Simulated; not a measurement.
# Calculations on BSiH5Cl2

### Relaxation

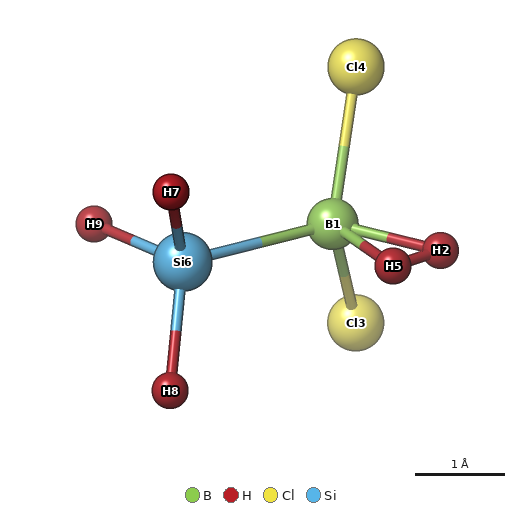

This is the input geometry for a relaxation of BSiH$_{5}$Cl$_{2}$ (started from a transition state, displaced along its imaginary mode). Style: ball-and-stick. Shown at a tilt.

Level of theory: RKS PBE0-D4/def2-TZVP.

Input
```yaml
crystal:
  periodic: [false, false, false]
  atoms:
    - {symbol: B, position_ang: [-0.612002, 0.275015, -0.550292]}
    - {symbol: H, position_ang: [-0.023206, 0.025794, -1.845695]}
    - {symbol: Cl, position_ang: [-2.051368, -0.790610, -0.724275]}
    - {symbol: Cl, position_ang: [-0.790822, 2.060369, -0.700163]}
    - {symbol: H, position_ang: [0.454706, -0.187467, -1.367285]}
    - {symbol: Si, position_ang: [0.581211, -0.266412, 0.998909]}
    - {symbol: H, position_ang: [1.870019, 0.482691, 1.041148]}
    - {symbol: H, position_ang: [0.872700, -1.728239, 1.032773]}
    - {symbol: H, position_ang: [-0.301238, 0.128859, 2.114879]}
basis:
  gaussian: {orbitals: def2-TZVP}
hamiltonian: {xc: pbe0, dispersion: d4}
relax: {f_tol: 0.005, max_steps: 200}
```

Launched with:
```bash
dft run in.yaml --threads 4 --pin off --events-out ev --progress --plain --max-ram 9574MiB
```

What does the optimiser find from here?

The largest move after the best rigid fit is that of H2, 1.19 Å. Largest moves by element: H 1.19 Å, B 0.75 Å, Cl 0.46 Å, Si 0.25 Å. Near-neighbour distances that change, for instance: B1–H5 1.421 → 3.217 Å, B1–H2 1.445 → 3.198 Å, B1–Cl3 1.799 → 1.744 Å, H2–H5 0.709 → 0.747 Å. Bonds break, among them: B1–H2 (1.44 → 3.20 Å), B1–H5 (1.42 → 3.22 Å). Bond angles that change, for instance: B1–Si6–H9 98.9° → 107.7°, Cl3–B1–Si6 112.7° → 121.0°, B1–Si6–H7 113.3° → 110.7°. After 37 accepted moves (44 points after the start) the energy has fallen by 74.9 kJ/mol. The largest force component goes from 2.8 to 0.0047 eV/Å. The line search rejected the trial steps at points 19, 21, 23, 28, 39, 40, 43 of the run, counted from 0. The forces were under the threshold at step 27 (counted from 0), but the run went on from there.

The structure at the end:

```xyz
9

B    -1.0907    0.4898   -0.0080
H     0.7765   -0.7203   -2.3046
Cl   -2.3700   -0.5653   -0.5486
Cl   -1.1592    2.1737   -0.4576
H     1.1441   -0.0721   -2.2524
Si    0.4044   -0.2031    1.1582
H     1.6600    0.5506    0.9063
H     0.6314   -1.6532    0.9281
H     0.0035   -0.0001    2.5786
```

After the run, drawn alike:

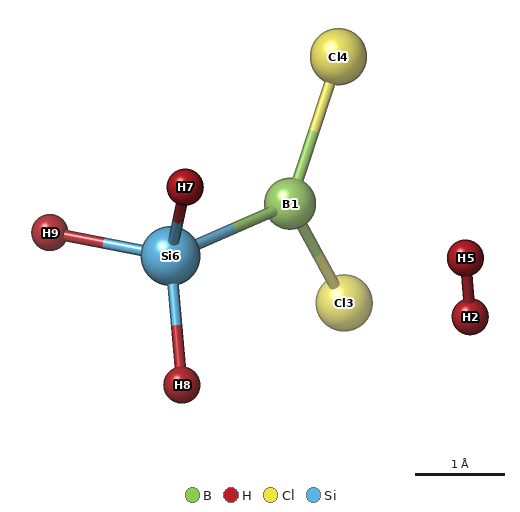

### Relaxation

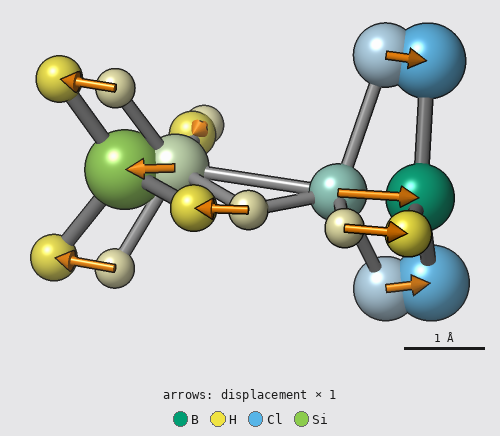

A relaxation of BSiH$_{5}$Cl$_{2}$ (started from a transition state, displaced along its imaginary mode). The starting structure is drawn faded, the final one solid; orange arrows show the displacements, at their true length. The two geometries are superimposed by the best rigid fit.

A ball-and-stick model, seen at a tilt.

These are results of RKS PBE0-D4/def2-TZVP, not measurements.

Input file:
```yaml
crystal:
  periodic: [false, false, false]
  atoms:
    - {symbol: B, position_ang: [-0.601948, 0.275430, -0.875647]}
    - {symbol: H, position_ang: [-0.121140, 0.063391, -1.913774]}
    - {symbol: Cl, position_ang: [-2.046165, -0.816599, -0.597291]}
    - {symbol: Cl, position_ang: [-0.746199, 2.076008, -0.582906]}
    - {symbol: H, position_ang: [0.538498, -0.240495, -0.775536]}
    - {symbol: Si, position_ang: [0.605301, -0.275215, 0.880870]}
    - {symbol: H, position_ang: [1.858399, 0.506199, 0.976009]}
    - {symbol: H, position_ang: [0.873538, -1.728295, 0.955538]}
    - {symbol: H, position_ang: [-0.360285, 0.139576, 1.932738]}
basis:
  gaussian: {orbitals: def2-TZVP}
hamiltonian: {xc: pbe0, dispersion: d4}
relax: {f_tol: 0.005, max_steps: 200}
```

Run as
```bash
dft run in.yaml --threads 4 --pin off --events-out ev --progress --plain --max-ram 9574MiB
```

What did the optimiser do to the structure, and how much energy did it gain?

Answer. The energy falls by 0.814 eV in 19 accepted moves (20 points after the start). Largest force component: 1.6 eV/Å at the start, 0.00077 eV/Å at the end. The line search rejected the trial step at point 9 of the run, counted from 0. The forces were under the threshold at step 17 (counted from 0), but the run went on from there. The largest move after the best rigid fit is that of B1, 1.05 Å. By element the largest moves are B 1.05 Å, H 0.82 Å, Si 0.64 Å, Cl 0.58 Å. Some distances before and after: B1–Si6 2.201 → 3.832 Å, B1–H5 1.256 → 2.853 Å, Cl3–Si6 3.084 → 4.131 Å, Cl4–Si6 3.082 → 4.099 Å. Bonds break, among them: B1–H5 (1.26 → 2.85 Å), B1–Si6 (2.20 → 3.83 Å). Among the angles between lasting bonds that change: H5–Si6–H9 132.4° → 109.2°, H5–Si6–H8 94.5° → 109.1°, H5–Si6–H7 95.0° → 109.1°.

### Reaction

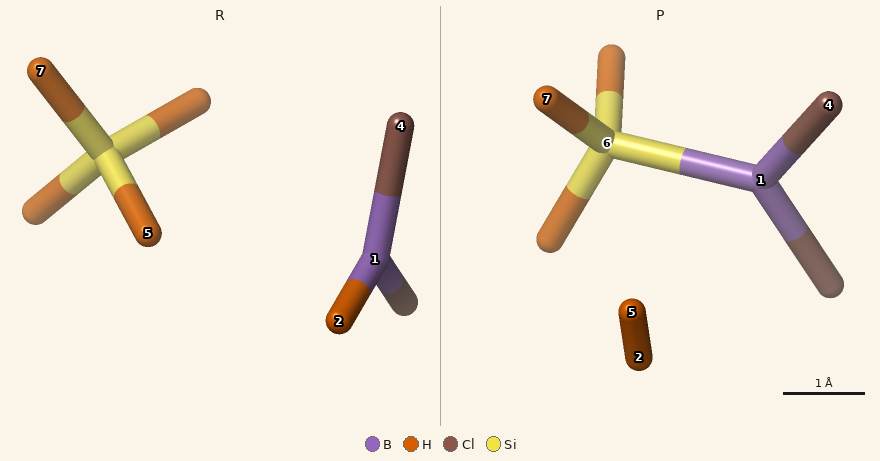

Reactant (R) and product (P) of one elementary step of BSiH5Cl2. A stick model, seen from a free direction.

Stationary points at PBE0-D4/def2-TZVP, single-point energies with CCSD(T)/CBS (def2-TZVPP where no basis is named). The energies are electronic, without zero-point or thermal terms, and both ends are the relaxed geometries reached downhill from the saddle, with any fragments still in contact. CCSD(T)/CBS stands for a frozen-core estimate: MP2 correlation extrapolated from def2-TZVPP and def2-QZVPP, CCSD(T) minus MP2 from the smaller set.

R:
```xyz
9

B    -1.3259    0.6094   -1.5552
H    -0.6599    0.3150   -2.4918
Cl   -2.4502   -0.5404   -0.9037
Cl   -1.1847    2.1950   -0.8641
H     0.9996   -0.4802   -0.3129
Si    1.1237   -0.5155    1.1684
H     2.2794    0.3204    1.5791
H     1.3397   -1.9178    1.6041
H    -0.1218    0.0141    1.7760
```

P:
```xyz
9

B    -1.0897    0.4919   -0.0166
H     0.7951   -0.7180   -2.2990
Cl   -2.3662   -0.5598   -0.5701
Cl   -1.1511    2.1767   -0.4640
H     1.1635   -0.0706   -2.2425
Si    0.3939   -0.2058    1.1613
H     1.6531    0.5459    0.9216
H     0.6202   -1.6560    0.9307
H    -0.0189   -0.0044    2.5785
```

Question: What is the transition state like, and how high is the barrier?

Answer: Counted by bonded pieces, R holds BHCl₂ + SiH₄ and P holds H₂ + SiBH₃Cl₂. From R over the saddle to P, bonds form: B1–Si6 (3.83 → 2.11 → 2.02 Å), H2–H5 (2.85 → 1.02 → 0.75 Å). Bonds break: B1–H2 (1.19 → 1.30 → 3.20 Å), H5–Si6 (1.49 → 2.01 → 3.49 Å). The saddle has one imaginary mode, 828i cm⁻¹. The end R keeps a soft imaginary mode of 30i cm⁻¹, so it isn't quite a minimum. With CCSD(T)/CBS the barrier is 135.4 kJ/mol from R and 96.4 kJ/mol from P, and P lies 39.0 kJ/mol above R.

Saddle geometry:

```xyz
9

B    -0.6070    0.2752   -0.7130
H    -0.0722    0.0446   -1.8797
Cl   -2.0488   -0.8036   -0.6608
Cl   -0.7685    2.0682   -0.6415
H     0.4966   -0.2140   -1.0714
Si    0.5933   -0.2708    0.9399
H     1.8642    0.4944    1.0086
H     0.8731   -1.7283    0.9942
H    -0.3308    0.1342    2.0238
```

The saddle point in the same view, with dashed sticks for the bonds that form or break:

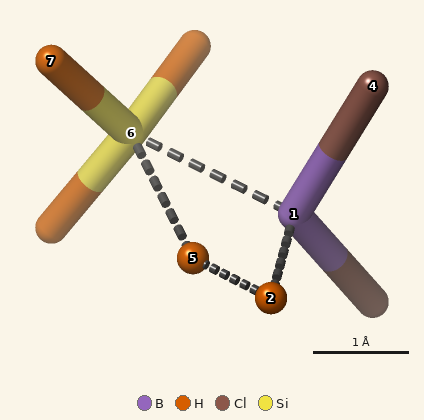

Wall times with 9 atoms in the input, where recorded: PBE0-D4/def2-TZVP (2 runs), 55 s to 2 min each; PBE0-D4/def2-TZVP vibrational analysis (3 runs), 87 to 96 s each. They ran on 4 threads of Arm Neoverse V1. This isn't a like-for-like benchmark. The hosts were shared with other jobs. The program was a development build.
